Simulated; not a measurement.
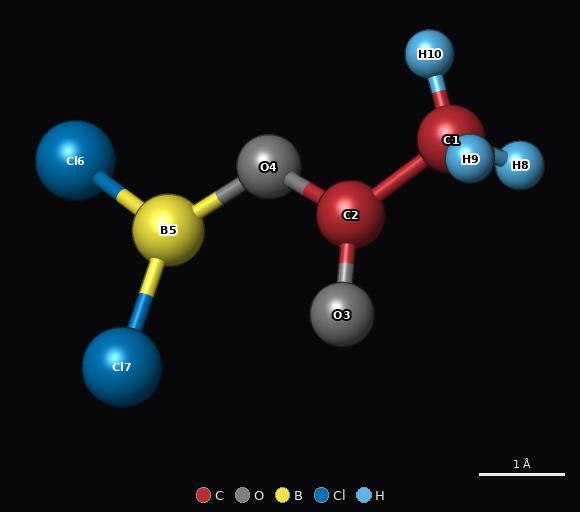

Starting structure of C2H3BCl2O2 (coarse preliminary run). A ball-and-stick model, seen at a tilt.

The start comes from a force field.

These are results of an electronic-structure code, RKS PBE-D4/def2-SVP, not measurements.

Input file:
```yaml
crystal:
  periodic: [false, false, false]
  atoms:
    - {symbol: C, position_ang: [0.124800, -1.825600, 0.345200]}
    - {symbol: C, position_ang: [-0.298600, -0.340000, 0.290500]}
    - {symbol: O, position_ang: [-1.334900, 0.061900, 0.922900]}
    - {symbol: O, position_ang: [0.527100, 0.546900, -0.511100]}
    - {symbol: B, position_ang: [0.228800, 2.000500, -0.665400]}
    - {symbol: Cl, position_ang: [1.322600, 2.983900, -1.776500]}
    - {symbol: Cl, position_ang: [-1.043000, 2.922600, 0.309400]}
    - {symbol: H, position_ang: [-0.500200, -2.325000, -0.406800]}
    - {symbol: H, position_ang: [-0.095700, -2.173800, 1.392400]}
    - {symbol: H, position_ang: [1.152100, -1.902600, 0.102300]}
basis:
  gaussian: {orbitals: def2-SVP}
hamiltonian: {xc: pbe, dispersion: d4}
relax: {f_tol: 0.03, max_steps: 200}
```

Run as
```bash
dft run in.yaml --threads 4 --pin off --events-out ev --progress --plain --max-ram 11315MiB
```

What does the optimiser find from here?

Answer. The largest move after the best rigid fit is that of Cl7, 1.12 Å. By element the largest moves are Cl 1.12 Å, H 0.86 Å, O 0.38 Å, C 0.27 Å, B 0.14 Å. Near-neighbour distances that change, for instance: O4–B5 1.492 → 1.368 Å, B5–Cl7 1.849 → 1.758 Å, B5–Cl6 1.843 → 1.760 Å, C2–O3 1.279 → 1.202 Å. Among the angles between lasting bonds that change: C1–C2–O3 120.4° → 127.5°, C1–C2–O4 116.8° → 110.3°, C2–O4–B5 122.6° → 127.5°. Among other motions, groups turn about C1–C2 by about 40°, C2–O4 by about 35°. The energy falls by 21.9 kcal/mol in 19 accepted moves (23 points after the start). Largest force component: 4.1 eV/Å at the start, 0.0083 eV/Å at the end. The line search rejected the trial steps at points 6, 10, 15, 19 of the run, counted from 0. Cost: 38 s on 4 threads of Arm Neoverse V2, with other jobs on the host.

Final geometry:

```xyz
10

C     0.1374   -1.6499    0.3816
C    -0.5570   -0.3277    0.2194
O    -1.6073    0.0107    0.6969
O     0.1702    0.5000   -0.6453
B     0.2504    1.8655   -0.6199
Cl    0.7756    2.6634   -2.0986
Cl   -0.0604    2.8095    0.8300
H     0.3025   -2.1123   -0.6120
H    -0.4676   -2.3160    1.0198
H     1.1391   -1.4943    0.8310
```

After the run, drawn alike:

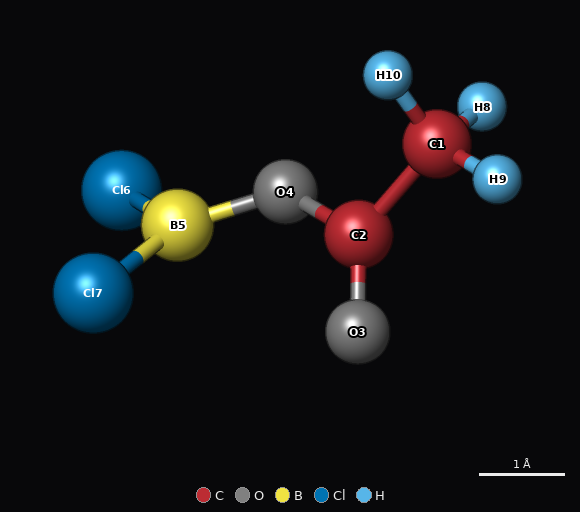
